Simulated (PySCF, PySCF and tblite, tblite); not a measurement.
**C7H10O2: conformers and averaged spectra**

Which conformers does C7H10O2 (`CC(=O)C1=COCCC1`) populate, and what do their averaged NMR parameters look like?

Programs: PySCF 2.14.0 with density-fitted response routines of our own, and tblite 0.8.0. All values are computed, except where a source is named. Atoms count from 0 throughout.

### 1 The starting structure

19 atoms, charge 0, multiplicity 1; geometry from: MMFF94s geometry.

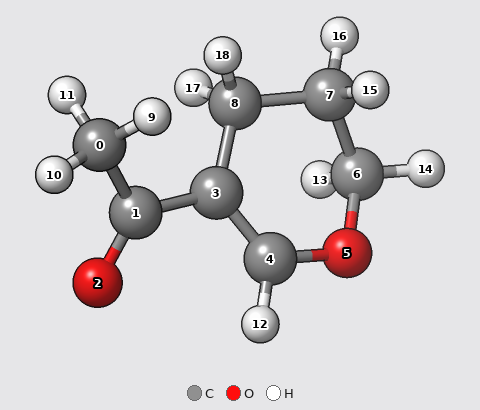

The starting geometry (carbon grey, oxygen red, hydrogen white), atoms numbered.

### 2 GFN2-xTB relaxation, conformer 1

Job settings and geometry (Å):

```
{"job": {"xc": "GFN2-xTB", "basis": "xTB", "kind": "relax"}, "charge": 0, "multiplicity": 1}
C      2.645200     0.448700    -0.723100
C      1.781300    -0.726000    -0.349100
O      2.275800    -1.863200    -0.250100
C      0.339600    -0.486500    -0.073800
C     -0.522900    -1.465300    -0.395700
O     -1.883000    -1.429000    -0.200800
C     -2.317700    -0.394100     0.691300
C     -1.627200     0.940700     0.429000
C     -0.114000     0.780900     0.561700
H      2.110700     1.074700    -1.448200
H      3.557700     0.094200    -1.189600
H      2.882800     1.029300     0.170600
H     -0.242200    -2.386200    -0.884800
H     -2.138000    -0.728900     1.723400
H     -3.403900    -0.284000     0.567900
H     -1.871000     1.261700    -0.584900
H     -2.000000     1.710400     1.113100
H      0.158300     0.773700     1.621300
H      0.358800     1.658200     0.107200
```

Run with:

```sh
$ OMP_NUM_THREADS=1 python ens_run.py task.json out
```

One launch serves the whole session.

Log:

```text
step      E/eV     max force
  0    -767.36772    2.111
  1    -767.40911    2.309
  2    -767.44493    0.258
  3    -767.45044    0.226
  4    -767.46067    0.159
  5    -767.46336    0.159
  6    -767.46660    0.113
  7    -767.46837    0.132
  8    -767.47078    0.154
  9    -767.47296    0.157
 10    -767.47550    0.133
 11    -767.47825    0.159
 12    -767.48111    0.158
 13    -767.48374    0.136
 14    -767.48625    0.155
 15    -767.48899    0.128
 16    -767.49197    0.156
 17    -767.49470    0.133
 18    -767.49712    0.148
 19    -767.49968    0.142
 20    -767.50278    0.155
 21    -767.50613    0.165
 22    -767.50932    0.136
 23    -767.51238    0.132
 24    -767.51579    0.163
 25    -767.51924    0.185
 26    -767.52036    0.555
 27    -767.52426    0.133
 28    -767.52647    0.122
 29    -767.52997    0.222
 30    -767.53285    0.217
 31    -767.53569    0.154
 32    -767.53751    0.085
 33    -767.53906    0.099
 34    -767.54048    0.127
 35    -767.54167    0.097
 36    -767.54240    0.127
 37    -767.54298    0.065
 38    -767.54344    0.052
 39    -767.54389    0.051
 40    -767.54418    0.045
 41    -767.54457    0.053
 42    -767.54495    0.052
 43    -767.54537    0.055
 44    -767.54581    0.052
 45    -767.54636    0.062
 46    -767.54707    0.072
 47    -767.54793    0.074
 48    -767.54874    0.088
 49    -767.54942    0.079
 50    -767.55003    0.065
 51    -767.55073    0.067
 52    -767.55149    0.065
 53    -767.55223    0.066
 54    -767.55294    0.061
 55    -767.55364    0.066
 56    -767.55429    0.068
 57    -767.55481    0.059
 58    -767.55520    0.040
 59    -767.55520    0.040
 60    -767.55534    0.044
 61    -767.55564    0.031
 62    -767.55573    0.026
 63    -767.55591    0.035
 64    -767.55604    0.038
 65    -767.55619    0.032
 66    -767.55634    0.028
 67    -767.55651    0.030
 68    -767.55671    0.030
 69    -767.55694    0.039
 70    -767.55716    0.041
 71    -767.55737    0.036
 72    -767.55756    0.029
 73    -767.55771    0.024
 74    -767.55781    0.024
 75    -767.55787    0.024
 76    -767.55793    0.019
 77    -767.55801    0.021
 78    -767.55810    0.022
 79    -767.55818    0.021
 80    -767.55824    0.017
 81    -767.55828    0.016
 82    -767.55833    0.016
 83    -767.55838    0.016
 84    -767.55841    0.016
 85    -767.55845    0.017
 86    -767.55849    0.016
 87    -767.55854    0.018
 88    -767.55861    0.021
 89    -767.55869    0.026
 90    -767.55876    0.025
 91    -767.55883    0.016
 92    -767.55889    0.018
 93    -767.55895    0.020
 94    -767.55900    0.016
 95    -767.55905    0.016
 96    -767.55909    0.015
 97    -767.55913    0.018
 98    -767.55917    0.020
 99    -767.55923    0.018
100    -767.55928    0.016
101    -767.55931    0.012
102    -767.55933    0.009
103    -767.55934    0.009
104    -767.55936    0.009
105    -767.55937    0.009
106    -767.55938    0.007
107    -767.55938    0.007
108    -767.55939    0.006
109    -767.55940    0.007
110    -767.55940    0.007
111    -767.55941    0.006
112    -767.55941    0.005
113    -767.55942    0.006
114    -767.55943    0.006
115    -767.55944    0.007
116    -767.55945    0.007
117    -767.55946    0.008
118    -767.55947    0.008
119    -767.55949    0.008
120    -767.55950    0.007
121    -767.55950    0.005
122    -767.55951    0.007
123    -767.55952    0.007
124    -767.55952    0.004
```

Gain 0.192 eV; displacement 0.34 Å root mean square.

GFN2-xTB relaxation, conformer 2:

Job settings and geometry (Å):

```
{"job": {"xc": "GFN2-xTB", "basis": "xTB", "kind": "relax"}, "charge": 0, "multiplicity": 1}
C      2.953300    -0.151400     0.181800
C      1.677600     0.410200     0.783700
O      1.738300     1.114800     1.799700
C      0.357800     0.086300     0.168500
C      0.248700    -0.714900    -0.892500
O     -0.931200    -1.075100    -1.512300
C     -2.110100    -0.769200    -0.764100
C     -2.052600     0.616300    -0.126400
C     -0.848200     0.706400     0.801500
H      3.050300     0.205100    -0.840900
H      2.930800    -1.242700     0.217400
H      3.803800     0.199900     0.758700
H      1.071800    -1.157300    -1.428500
H     -2.244800    -1.548700     0.000300
H     -2.962300    -0.828300    -1.447600
H     -1.964400     1.367000    -0.909900
H     -2.981000     0.827100     0.421700
H     -1.074100     0.194400     1.746400
H     -0.673500     1.769500     1.035100
```

Log:

```text
step      E/eV     max force
  0    -767.42836    1.693
  1    -767.46897    1.841
  2    -767.49726    0.294
  3    -767.50392    0.238
  4    -767.51539    0.197
  5    -767.51896    0.166
  6    -767.52271    0.121
  7    -767.52524    0.108
  8    -767.52677    0.076
  9    -767.52782    0.077
 10    -767.52887    0.074
 11    -767.52991    0.100
 12    -767.53077    0.090
 13    -767.53143    0.059
 14    -767.53199    0.061
 15    -767.53252    0.057
 16    -767.53301    0.058
 17    -767.53347    0.057
 18    -767.53397    0.066
 19    -767.53460    0.069
 20    -767.53527    0.075
 21    -767.53583    0.067
 22    -767.53626    0.061
 23    -767.53672    0.057
 24    -767.53725    0.076
 25    -767.53772    0.063
 26    -767.53803    0.038
 27    -767.53803    0.038
 28    -767.53815    0.033
 29    -767.53846    0.029
 30    -767.53852    0.031
 31    -767.53864    0.031
 32    -767.53877    0.034
 33    -767.53885    0.025
 34    -767.53894    0.028
 35    -767.53903    0.028
 36    -767.53911    0.023
 37    -767.53919    0.023
 38    -767.53927    0.029
 39    -767.53936    0.030
 40    -767.53945    0.025
 41    -767.53956    0.029
 42    -767.53968    0.027
 43    -767.53979    0.026
 44    -767.53990    0.027
 45    -767.54001    0.024
 46    -767.54013    0.026
 47    -767.54024    0.024
 48    -767.54034    0.027
 49    -767.54044    0.024
 50    -767.54052    0.024
 51    -767.54059    0.020
 52    -767.54066    0.021
 53    -767.54073    0.018
 54    -767.54078    0.018
 55    -767.54082    0.014
 56    -767.54084    0.009
 57    -767.54085    0.008
 58    -767.54087    0.010
 59    -767.54088    0.012
 60    -767.54090    0.009
 61    -767.54091    0.008
 62    -767.54092    0.007
 63    -767.54093    0.008
 64    -767.54094    0.007
 65    -767.54095    0.007
 66    -767.54096    0.007
 67    -767.54097    0.006
 68    -767.54097    0.005
 69    -767.54098    0.005
 70    -767.54098    0.005
 71    -767.54099    0.005
 72    -767.54099    0.004
```

Relaxing gained 0.113 eV and moved the atoms by 0.09 Å on average (rms).

### 3 Shieldings, conformer 1: PBE0/pcSseg-1

Job settings and geometry (Å):

```
{"job": {"xc": "PBE0", "basis": "pcSseg-1", "kind": "nmr", "pop": true}, "charge": 0, "multiplicity": 1}
C      2.661529     0.436553    -0.489323
C      1.697120    -0.717457    -0.644193
O      2.051981    -1.778691    -1.119242
C      0.324290    -0.488385    -0.182536
C     -0.558047    -1.498217    -0.305146
O     -1.830692    -1.509460     0.094885
C     -2.254378    -0.378970     0.843279
C     -1.645636     0.913534     0.313602
C     -0.121876     0.827936     0.399151
H      2.373964     1.248742    -1.154176
H      3.661941     0.104102    -0.752620
H      2.654563     0.806867     0.532734
H     -0.265270    -2.430725    -0.769378
H     -1.967564    -0.526473     1.892564
H     -3.344550    -0.370118     0.773244
H     -1.945512     1.041620    -0.728441
H     -2.023481     1.757623     0.890331
H      0.200994     0.911729     1.441537
H      0.320820     1.659041    -0.150918
```

Log:

```text
coarse grid: 15976 points
cycle   1  E = -422.4259606619  dE =  1.497e+00  |g| = 8.973e-01  |ddm| = 3.989e+00
cycle   2  E = -421.9938531104  dE =  4.321e-01  |g| = 1.726e+00  |ddm| = 3.703e+00
cycle   3  E = -422.5752327393  dE = -5.814e-01  |g| = 2.405e-01  |ddm| = 2.996e+00
cycle   4  E = -422.5866546907  dE = -1.142e-02  |g| = 8.513e-02  |ddm| = 2.832e-01
cycle   5  E = -422.5879625384  dE = -1.308e-03  |g| = 2.418e-02  |ddm| = 8.464e-02
cycle   6  E = -422.5880772173  dE = -1.147e-04  |g| = 6.893e-03  |ddm| = 2.207e-02
cycle   7  E = -422.5880857479  dE = -8.531e-06  |g| = 1.942e-03  |ddm| = 7.197e-03
final grid: 154592 points
cycle   8  E = -422.6637669368  dE = -2.459e-05  |g| = 1.796e-02  |ddm| = 3.809e-02
cycle   9  E = -422.6636140002  dE =  1.529e-04  |g| = 3.356e-02  |ddm| = 4.596e-02
cycle  10  E = -422.6638270943  dE = -2.131e-04  |g| = 3.501e-03  |ddm| = 3.385e-02
cycle  11  E = -422.6638296394  dE = -2.545e-06  |g| = 4.176e-04  |ddm| = 3.284e-03
cycle  12  E = -422.6638296636  dE = -2.418e-08  |g| = 2.220e-04  |ddm| = 4.985e-04
cycle  13  E = -422.6638296724  dE = -8.795e-09  |g| = 6.351e-05  |ddm| = 2.540e-04
cycle  14  E = -422.6638296731  dE = -7.838e-10  |g| = 2.422e-05  |ddm| = 1.004e-04
converged SCF energy = -422.6638296731

GIAO shielding tensors (ppm)
atom      isotropic    diamagn.    paramagn.     s11        s22        s33       span
  0 C      156.884     253.125     -96.240    140.812    144.452    185.389     44.577
  1 C      -10.882     243.748    -254.629    -95.251    -37.404    100.010    195.261
  2 O     -251.658     399.773    -651.430   -766.965   -347.523    359.514   1126.479
  3 C       72.357     268.884    -196.527    -12.563     75.396    154.239    166.802
  4 C       22.869     250.473    -227.604    -76.531     30.716    114.422    190.953
  5 O      197.338     395.101    -197.763     84.888    166.698    340.429    255.541
  6 C      118.257     246.427    -128.169     94.423    106.254    154.095     59.672
  7 C      162.031     249.005     -86.975    155.279    160.281    170.531     15.252
  8 C      161.805     245.956     -84.150    153.119    162.212    170.086     16.967
  9 H       29.489      30.520      -1.031     25.648     29.810     33.008      7.360
 10 H       29.719      27.833       1.886     26.419     27.836     34.904      8.485
 11 H       29.603      30.849      -1.246     25.688     30.664     32.456      6.769
 12 H       23.824      31.787      -7.964     20.298     24.689     26.484      6.186
 13 H       27.840      29.966      -2.126     23.352     27.019     33.149      9.798
 14 H       27.283      28.079      -0.796     22.675     26.982     32.192      9.517
 15 H       29.939      31.177      -1.238     25.782     28.181     35.854     10.072
 16 H       30.008      29.768       0.240     25.367     28.108     36.548     11.181
 17 H       29.451      31.612      -2.162     25.613     27.479     35.261      9.648
 18 H       29.464      32.564      -3.100     23.937     28.849     35.606     11.669
```

Wall time 39 s (1 thread of INTEL XEON PLATINUM 8581C at 2.10GHz, shared host); peak memory 0.95 GiB.

This run: HOMO -6.73 eV, LUMO -0.94 eV; dipole 4.57 D.

The fields below are evaluated on a grid from the run's orbitals.

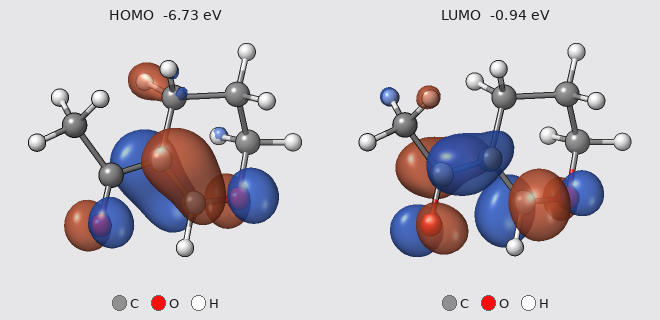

PBE0/pcSseg-1 orbitals near the gap, drawn at the value that encloses 70 % of each; the two colours are the two signs.

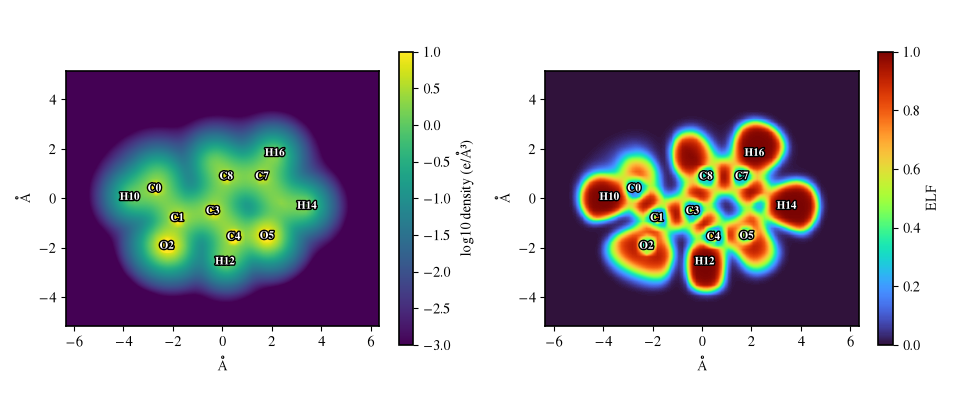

Density (left) and ELF (right) in a plane through or near 12 of the atoms.

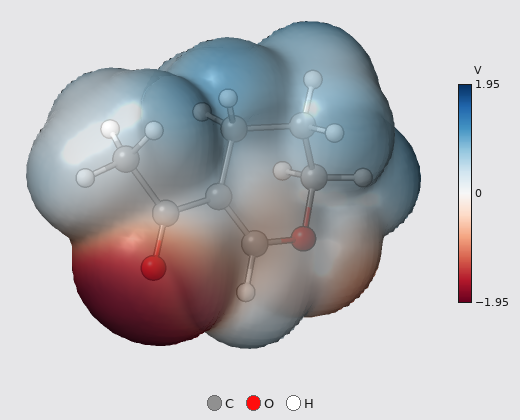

Electrostatic potential on the surface of density 0.002 e/bohr³; red is low, blue high. It runs from -1.95 V near O2 to 1.07 V near H14.

### 4 Shieldings, conformer 2: PBE0/pcSseg-1

Job settings and geometry (Å):

```
{"job": {"xc": "PBE0", "basis": "pcSseg-1", "kind": "nmr", "pop": false}, "charge": 0, "multiplicity": 1}
C      2.910065    -0.148572     0.171456
C      1.662722     0.469869     0.765181
O      1.730963     1.259954     1.685607
C      0.368394     0.078503     0.196220
C      0.237923    -0.710012    -0.883372
O     -0.912914    -1.112497    -1.439806
C     -2.106121    -0.762755    -0.752620
C     -2.021384     0.628422    -0.135782
C     -0.861299     0.654048     0.853355
H      3.023948     0.161648    -0.864491
H      2.855703    -1.233236     0.209508
H      3.773017     0.189744     0.739244
H      1.079102    -1.102545    -1.436951
H     -2.290289    -1.509236     0.030640
H     -2.902122    -0.829837    -1.498092
H     -1.845508     1.357327    -0.929508
H     -2.964024     0.868378     0.355079
H     -1.108843     0.078059     1.749626
H     -0.639136     1.671988     1.177243
```

Log:

```text
coarse grid: 15976 points
cycle   1  E = -422.4273449694  dE =  1.490e+00  |g| = 8.958e-01  |ddm| = 4.000e+00
cycle   2  E = -421.9746407904  dE =  4.527e-01  |g| = 1.743e+00  |ddm| = 3.664e+00
cycle   3  E = -422.5767651788  dE = -6.021e-01  |g| = 2.478e-01  |ddm| = 2.969e+00
cycle   4  E = -422.5887208224  dE = -1.196e-02  |g| = 9.360e-02  |ddm| = 3.014e-01
cycle   5  E = -422.5900650653  dE = -1.344e-03  |g| = 3.535e-02  |ddm| = 1.011e-01
cycle   6  E = -422.5903025728  dE = -2.375e-04  |g| = 1.120e-02  |ddm| = 3.911e-02
cycle   7  E = -422.5903298615  dE = -2.729e-05  |g| = 3.360e-03  |ddm| = 1.283e-02
cycle   8  E = -422.5903321171  dE = -2.256e-06  |g| = 1.000e-03  |ddm| = 3.330e-03
final grid: 154592 points
cycle   9  E = -422.6657678151  dE = -3.504e-05  |g| = 1.551e-02  |ddm| = 4.067e-02
cycle  10  E = -422.6656643139  dE =  1.035e-04  |g| = 2.814e-02  |ddm| = 3.786e-02
cycle  11  E = -422.6658127425  dE = -1.484e-04  |g| = 3.311e-03  |ddm| = 2.871e-02
cycle  12  E = -422.6658148851  dE = -2.143e-06  |g| = 4.785e-04  |ddm| = 3.218e-03
cycle  13  E = -422.6658149151  dE = -3.001e-08  |g| = 2.543e-04  |ddm| = 5.657e-04
cycle  14  E = -422.6658149268  dE = -1.172e-08  |g| = 6.984e-05  |ddm| = 2.981e-04
cycle  15  E = -422.6658149279  dE = -1.106e-09  |g| = 2.674e-05  |ddm| = 1.102e-04
cycle  16  E = -422.6658149281  dE = -1.787e-10  |g| = 4.661e-06  |ddm| = 2.734e-05
converged SCF energy = -422.6658149281

GIAO shielding tensors (ppm)
atom      isotropic    diamagn.    paramagn.     s11        s22        s33       span
  0 C      160.520     253.651     -93.131    143.873    146.447    191.239     47.366
  1 C       -9.726     243.886    -253.612    -93.569    -39.754    104.144    197.712
  2 O     -304.400     400.561    -704.962   -895.177   -368.808    350.784   1245.961
  3 C       65.862     268.916    -203.054     -4.399     51.233    150.752    155.151
  4 C       23.498     250.361    -226.863    -75.841     38.232    108.103    183.944
  5 O      198.241     396.112    -197.871     89.085    173.930    331.709    242.624
  6 C      117.991     245.566    -127.575     94.095    106.380    153.497     59.402
  7 C      162.267     250.359     -88.092    155.503    160.243    171.055     15.552
  8 C      164.927     245.296     -80.370    153.897    160.924    179.960     26.063
  9 H       29.394      30.328      -0.934     25.529     29.624     33.031      7.502
 10 H       29.437      30.484      -1.047     25.522     29.865     32.926      7.404
 11 H       29.704      27.668       2.036     26.267     27.994     34.852      8.585
 12 H       24.154      32.998      -8.844     20.914     23.939     27.609      6.695
 13 H       27.857      29.936      -2.078     23.291     27.015     33.266      9.975
 14 H       27.280      28.191      -0.911     22.704     27.027     32.109      9.405
 15 H       30.114      31.321      -1.207     26.173     28.099     36.071      9.899
 16 H       29.978      29.516       0.462     25.194     27.987     36.753     11.560
 17 H       29.872      31.160      -1.288     25.946     27.314     36.357     10.411
 18 H       28.830      31.771      -2.940     23.105     28.021     35.365     12.260
```

It took 27 s on 1 thread of INTEL XEON PLATINUM 8581C at 2.10GHz, shared host; peak memory 1 GiB.

Key values: HOMO -6.88 eV, LUMO -1.04 eV; dipole 3.05 D.

### 5 Couplings, conformer 1: B3LYP/6-31G*+pcJ-1

Job settings and geometry (Å):

```
{"job": {"xc": "B3LYP", "basis": {"default": "6-31G*", "H": "pcJ-1"}, "nuclei": ["H", "F", "P", "Si", "B"], "kind": "j"}, "charge": 0, "multiplicity": 1}
C      2.661529     0.436553    -0.489323
C      1.697120    -0.717457    -0.644193
O      2.051981    -1.778691    -1.119242
C      0.324290    -0.488385    -0.182536
C     -0.558047    -1.498217    -0.305146
O     -1.830692    -1.509460     0.094885
C     -2.254378    -0.378970     0.843279
C     -1.645636     0.913534     0.313602
C     -0.121876     0.827936     0.399151
H      2.373964     1.248742    -1.154176
H      3.661941     0.104102    -0.752620
H      2.654563     0.806867     0.532734
H     -0.265270    -2.430725    -0.769378
H     -1.967564    -0.526473     1.892564
H     -3.344550    -0.370118     0.773244
H     -1.945512     1.041620    -0.728441
H     -2.023481     1.757623     0.890331
H      0.200994     0.911729     1.441537
H      0.320820     1.659041    -0.150918
```

Log:

```text
coarse grid: 15976 points
cycle   1  E = -423.0809286546  dE =  1.450e+00  |g| = 9.695e-01  |ddm| = 3.986e+00
cycle   2  E = -422.4675846645  dE =  6.133e-01  |g| = 1.957e+00  |ddm| = 3.524e+00
cycle   3  E = -423.2565289353  dE = -7.889e-01  |g| = 3.053e-01  |ddm| = 2.869e+00
cycle   4  E = -423.2760882821  dE = -1.956e-02  |g| = 1.048e-01  |ddm| = 3.751e-01
cycle   5  E = -423.2780744566  dE = -1.986e-03  |g| = 3.487e-02  |ddm| = 1.001e-01
cycle   6  E = -423.2783137535  dE = -2.393e-04  |g| = 1.014e-02  |ddm| = 3.456e-02
cycle   7  E = -423.2783319855  dE = -1.823e-05  |g| = 3.806e-03  |ddm| = 1.154e-02
cycle   8  E = -423.2783351527  dE = -3.167e-06  |g| = 1.328e-03  |ddm| = 4.388e-03
final grid: 154592 points
cycle   9  E = -423.2044480861  dE = -5.445e-05  |g| = 8.369e-03  |ddm| = 3.607e-02
cycle  10  E = -423.2044275748  dE =  2.051e-05  |g| = 1.277e-02  |ddm| = 1.901e-02
cycle  11  E = -423.2044639862  dE = -3.641e-05  |g| = 2.996e-03  |ddm| = 1.385e-02
cycle  12  E = -423.2044657623  dE = -1.776e-06  |g| = 3.263e-04  |ddm| = 3.131e-03
cycle  13  E = -423.2044657789  dE = -1.663e-08  |g| = 1.701e-04  |ddm| = 4.413e-04
cycle  14  E = -423.2044657853  dE = -6.347e-09  |g| = 5.251e-05  |ddm| = 1.978e-04
cycle  15  E = -423.2044657859  dE = -6.327e-10  |g| = 2.119e-05  |ddm| = 6.921e-05
converged SCF energy = -423.2044657859

Indirect spin-spin couplings (Hz)
  i      j    bonds     total        FC       PSO       DSO        SD
  9 H   10 H    2    -14.931   -14.502     2.088    -2.518         -
  9 H   11 H    2    -17.978   -17.672     2.079    -2.385         -
  9 H   12 H    5     -0.254     0.076     0.674    -1.004         -
  9 H   13 H    7     -0.183     0.006     0.485    -0.673         -
  9 H   14 H    7     -0.241    -0.004     0.564    -0.801         -
  9 H   18 H    5      0.644    -0.168    -1.815     2.627         -
 10 H   11 H    2    -12.688   -12.204     2.098    -2.581         -
 10 H   12 H    5     -0.277     0.053     0.688    -1.017         -
 10 H   13 H    7     -0.239    -0.011     0.516    -0.744         -
 10 H   14 H    7     -0.281     0.019     0.685    -0.985         -
 10 H   15 H    6     -0.279    -0.029     0.593    -0.843         -
 10 H   16 H    6     -0.297    -0.032     0.675    -0.940         -
 10 H   17 H    5     -0.253     0.017     0.663    -0.932         -
 11 H   12 H    5     -0.375    -0.020     0.735    -1.090         -
 11 H   14 H    7     -0.205     0.040     0.587    -0.833         -
 11 H   17 H    5      0.512    -0.075    -1.306     1.893         -
 11 H   18 H    5      0.767     0.272    -0.940     1.435         -
 12 H   13 H    4     -1.255    -0.678     1.079    -1.655         -
 12 H   14 H    4     -0.854    -0.233     1.374    -1.994         -
 12 H   16 H    5      0.163     0.805     1.251    -1.892         -
 12 H   17 H    4     -3.240    -2.660     1.061    -1.642         -
 12 H   18 H    4     -1.504    -0.928     1.122    -1.698         -
 13 H   14 H    2    -11.943   -11.554     1.656    -2.045         -
 13 H   15 H    3     12.081    12.970     1.805    -2.694         -
 13 H   16 H    3      2.229     2.218     0.234    -0.223         -
 13 H   17 H    4      0.820     0.374    -0.998     1.444         -
 13 H   18 H    4      0.179     0.618     1.072    -1.511         -
 14 H   15 H    3      4.032     4.042     0.179    -0.189         -
 14 H   16 H    3      2.296     2.347     0.276    -0.326         -
 14 H   17 H    4     -0.682    -0.218     1.006    -1.470         -
 14 H   18 H    4      1.718     2.203     1.206    -1.692         -
 15 H   16 H    2    -13.910   -13.593     1.781    -2.097         -
 15 H   17 H    3     11.972    12.768     1.763    -2.558         -
 15 H   18 H    3      5.186     5.046    -0.128     0.268         -
 16 H   17 H    3      5.893     5.784     0.028     0.080         -
 16 H   18 H    3      1.983     2.110     0.355    -0.482         -
 17 H   18 H    2    -16.078   -15.945     1.611    -1.745         -
```

Wall time 36 s (1 thread of INTEL XEON PLATINUM 8581C at 2.10GHz, shared host); peak memory 1 GiB.

This run: HOMO -6.22 eV, LUMO -0.83 eV; dipole 4.26 D.

(Continued in part 2 of 2.)

Hardware for the timed runs behind this: one thread of Intel Xeon Platinum 8581C. The machines were shared with other jobs.
